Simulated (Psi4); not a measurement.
# BeH2O2 (Be(OH)2) at revPBE0/6-311G(d,p)

What is the energy difference between two shapes of BeH2O2 (Be(OH)2) at revPBE0/6-311G**? 

The results are computed with Psi4 1.11.

4 further runs of the same task are left out: 3 that didn't finish, 1 set aside as unsound or not needed.

### Step 1. The system as given

BeH2O2: 5 atoms, total charge 0, spin state singlet. As SMILES, `[OH][Be][OH]`. The shape comes from GFN2-xTB, which is rough for such elements, and wasn't checked as a minimum.

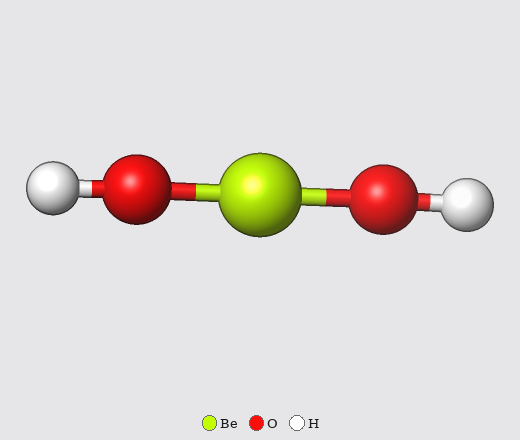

The structure, seen from a chosen angle (beryllium green, oxygen red, hydrogen white).

### Step 2. The response to a field at revPBE0/6-311G(d,p)

Contents of job.inp:

```
memory 1600 MB

molecule {
  0 1
  Be     0.002550    -0.004700     0.001640
  O     -0.177660     0.408560     1.311130
  H     -0.310140     0.709990     2.190770
  O      0.185700    -0.425820    -1.304360
  H      0.299550    -0.688030    -2.199180
  units angstrom
  symmetry c1
}

set basis 6-311G**
set reference rks
set scf_type pk

e_tot = properties("revpbe0", properties=['dipole_polarizabilities'])
```

The run is started by

```sh
$ psi4 -n 1 job.inp job.out
```

job.out:

```text
[...]
  Running in c1 symmetry.
[...]
  Nuclear repulsion =   49.921347714579518
[...]
  Multiplicity = 1
[...]
  Nalpha       = 11
  Nbeta        = 11
[...]
    Number of basis functions: 66
[...]
   @RKS iter   1:  -166.05540934088160   -4.85929e-01   1.67431e-02 DIIS/ADIIS
[...]
   @RKS iter   8:  -166.47304679323202   -2.19280e-08   1.35745e-07 DIIS
[...]
    Orbital Energies [Eh]
    ---------------------
    Doubly Occupied:
       1A    -19.169887     2A    -19.169789     3A     -4.023765
       4A     -0.989459     5A     -0.984043     6A     -0.541780
       7A     -0.529770     8A     -0.340685     9A     -0.340678
      10A     -0.307365    11A     -0.307332
[...]
  @RKS Final Energy:  -166.47304679323202
   => Energetics <=
    Nuclear Repulsion Energy =             49.9213477145795181
    One-Electron Energy =                -327.9556722979498318
    Two-Electron Energy =                 127.4330846681415323
    DFT Exchange-Correlation Energy =     -15.8718068780032144
    Empirical Dispersion Energy =           0.0000000000000000
    VV10 Nonlocal Energy =                  0.0000000000000000
    Total Energy =                       -166.4730467932320153
[...]
 Multipole Moments:
 ------------------------------------------------------------------------------------
     Multipole            Electronic (a.u.)      Nuclear  (a.u.)        Total (a.u.)
 ------------------------------------------------------------------------------------
 L = 1.  Multiply by 2.5417464519 to convert [e a0] to [Debye]
 Dipole X            :          0.0001168           -0.0153682           -0.0152514
 Dipole Y            :          0.0020265            0.0313919            0.0334184
 Dipole Z            :         -0.0019799           -0.0118925           -0.0138724
 Magnitude           :                                                    0.0392663
[...]
```

It took 9.3 s on 1 thread of Intel Xeon Platinum 8488C (Sapphire Rapids), shared host; peak memory 0.41 GiB.

### Step 3. The distorted shape, same level

Contents of run.py:

```python
import psi4

psi4.set_memory(1600000000)
psi4.set_num_threads(1)
psi4.set_output_file('run.log', False)

geom = psi4.geometry("""
Be     0.029299    -0.075841     0.080136
O     -0.431372     0.465108     1.242896
H     -0.374963     0.691716     2.276021
O      0.349685    -0.450390    -1.235390
H      0.203814    -0.789297    -2.083926
symmetry c1
""")

psi4.set_options({
    'basis': '6-311G**',
    'reference': 'rks',
    'scf_type': 'pk',
})

energy_value, wavefunction = psi4.properties('revpbe0', properties=['dipole_polarizabilities'], molecule=geom, return_wfn=True)
print(f'total energy {energy_value:.8f} hartree = {energy_value * 27.211386:.5f} eV')
for k, v in sorted(psi4.core.scalar_variables().items()):
    print(f'{k:45s} {v:18.10f}')
```

The run is started by

```sh
$ python run.py
```

run.log:

```text
[...]
  Running in c1 symmetry.
[...]
  Nuclear repulsion =   49.579827368985598
[...]
  Multiplicity = 1
[...]
  Nalpha       = 11
  Nbeta        = 11
[...]
    Number of basis functions: 66
[...]
   @RKS iter   1:  -166.03599262401045   -5.01055e-01   1.67134e-02 DIIS/ADIIS
[...]
   @RKS iter   8:  -166.46145660110440   -9.96474e-09   3.05862e-07 DIIS
[...]
    Orbital Energies [Eh]
    ---------------------
    Doubly Occupied:
       1A    -19.181569     2A    -19.164591     3A     -4.018500
       4A     -0.985884     5A     -0.970097     6A     -0.528441
       7A     -0.509576     8A     -0.342263     9A     -0.339402
      10A     -0.309770    11A     -0.305490
[...]
  @RKS Final Energy:  -166.46145660110440
   => Energetics <=
    Nuclear Repulsion Energy =             49.5798273689855975
    One-Electron Energy =                -327.3679716346836699
    Two-Electron Energy =                 127.1684802745438816
    DFT Exchange-Correlation Energy =     -15.8417926099502200
    Empirical Dispersion Energy =           0.0000000000000000
    VV10 Nonlocal Energy =                  0.0000000000000000
    Total Energy =                       -166.4614566011044303
[...]
 Multipole Moments:
 ------------------------------------------------------------------------------------
     Multipole            Electronic (a.u.)      Nuclear  (a.u.)        Total (a.u.)
 ------------------------------------------------------------------------------------
 L = 1.  Multiply by 2.5417464519 to convert [e a0] to [Debye]
 Dipole X            :          0.1975770           -0.1626444            0.0349326
 Dipole Y            :         -0.1855576           -0.0070861           -0.1926437
 Dipole Z            :          0.2039611            0.0811290            0.2850901
 Magnitude           :                                                    0.3458443
[...]
```

On the terminal:

```text
total energy -166.46145660 hartree = -4529.64695 eV
CURRENT ENERGY                                   -166.4614566011
CURRENT REFERENCE ENERGY                         -166.4614566011
DD SOLVATION ENERGY                                 0.0000000000
DFT FUNCTIONAL TOTAL ENERGY                      -166.4614566011
DFT TOTAL ENERGY                                 -166.4614566011
DFT VV10 ENERGY                                     0.0000000000
DFT XC ENERGY                                     -15.8417926100
DIPOLE POLARIZABILITY XX                           14.6194205923
DIPOLE POLARIZABILITY XY                           -0.9458376825
DIPOLE POLARIZABILITY XZ                           -2.3803338491
DIPOLE POLARIZABILITY YX                           -0.9458378585
DIPOLE POLARIZABILITY YY                           15.2366834244
DIPOLE POLARIZABILITY YZ                            3.7909289671
DIPOLE POLARIZABILITY ZX                           -2.3803343806
DIPOLE POLARIZABILITY ZY                            3.7909292854
DIPOLE POLARIZABILITY ZZ                           25.1086859009
GRID ELECTRONS ALPHA                               11.0000002651
GRID ELECTRONS BETA                                11.0000002651
GRID ELECTRONS TOTAL                               22.0000005302
NUCLEAR REPULSION ENERGY                           49.5798273690
ONE-ELECTRON ENERGY                              -327.3679716347
PCM POLARIZATION ENERGY                             0.0000000000
PE ENERGY                                           0.0000000000
SCF ITERATION ENERGY                             -166.4614566011
SCF ITERATIONS                                      8.0000000000
SCF TOTAL ENERGY                                 -166.4614566011
TWO-ELECTRON ENERGY                               127.1684802745
XC GRID RADIAL POINTS                              75.0000000000
XC GRID SPHERICAL POINTS                          302.0000000000
XC GRID TOTAL POINTS                           109462.0000000000
```

Run time: 9.3 s. Hardware: 1 thread of Intel Xeon Platinum 8488C (Sapphire Rapids), shared host; peak memory 0.41 GiB.

### Step 4. Summary of results

At revPBE0/6-311G**:

```
                                   quantity          value
                  first shape: total energy  -166.47305 Eh
                 first shape: dipole moment         0.10 D
                   first shape: HOMO energy       -8.36 eV
                   first shape: LUMO energy        0.65 eV
                 first shape: HOMO–LUMO gap        9.02 eV
    first shape: mean static polarisability     17.4 bohr³
              distorted shape: total energy  -166.46146 Eh
             distorted shape: dipole moment         0.88 D
               distorted shape: HOMO energy       -8.31 eV
               distorted shape: LUMO energy        0.40 eV
             distorted shape: HOMO–LUMO gap        8.72 eV
distorted shape: mean static polarisability     18.3 bohr³
     energy change with the atoms displaced       0.315 eV
```

**Reading.** With the atoms displaced the energy rises by 0.32 eV (30.4 kJ/mol). The first shape isn't relaxed at this level, so the change isn't measured from a minimum.
